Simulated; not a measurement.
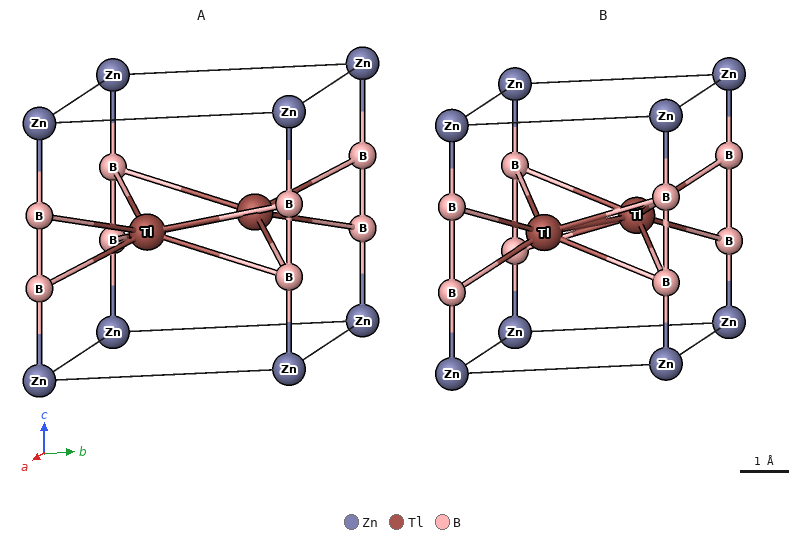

Two geometries of crystalline Tl₂ZnB₂ (a generated structure, set up in P6/mmm) (coarse preliminary run), drawn at one scale. One is the start of a relaxation, the other its converged end. Style: ball-and-stick. Shown: the cell of the calculation, slightly off an axis.

Level of theory: DFT PBE, scalar-relativistic, plane waves, PAW. Set-up: plane-wave cutoff 420 eV; k-point mesh 6 × 6 × 4; occupations gaussian; smearing width 0.1 eV; no spin polarisation; cell and atoms relaxed; force threshold 0.04 eV/Å; at most 70 steps.

**Which geometry has the lower energy?**

Structure A is the relaxed one. The largest moves relative to the cell, 0.17 Å, are those of B atoms. Tl and Zn stay in place. The volume changes by +40.9 %, with a = b 4.615 → 5.381 Å (+16.6 %), c 5.311 → 5.506 Å (+3.7 %). Near-neighbour distances that change, for instance: Tl–Tl 2.664 → 3.107 Å, B–Tl 2.817 → 3.203 Å, B–B 1.829 → 1.559 Å, B–Zn 1.741 → 1.973 Å. The space group stays P6/mmm (No. 191). The energy falls by 3.045 eV per cell of the calculation in 6 accepted moves (8 points after the start). Largest force component: 7.5 eV/Å at the start, 0.015 eV/Å at the end. Pressure: 20.17 GPa at the start and 0.22 GPa at the end. The SCF was repeated twice at an unchanged geometry on a basis and grid sized afresh for the cell, which shifted the energy by 69.7 meV per cell of the calculation at most.

Cost: the PBE cell relaxation behind this (5 atoms in its input) needed 82 s (wall time) on one thread of Intel Xeon at 2.5 GHz (Skylake/Cascade Lake), with a peak memory of 0.45 GiB. Command: `dft run input.yaml --threads 1 --pin off --max-ram 2560MiB --backend cpu --events-out ev --progress --plain --runs-dir out`. The host was shared with other jobs. The program was a development build.
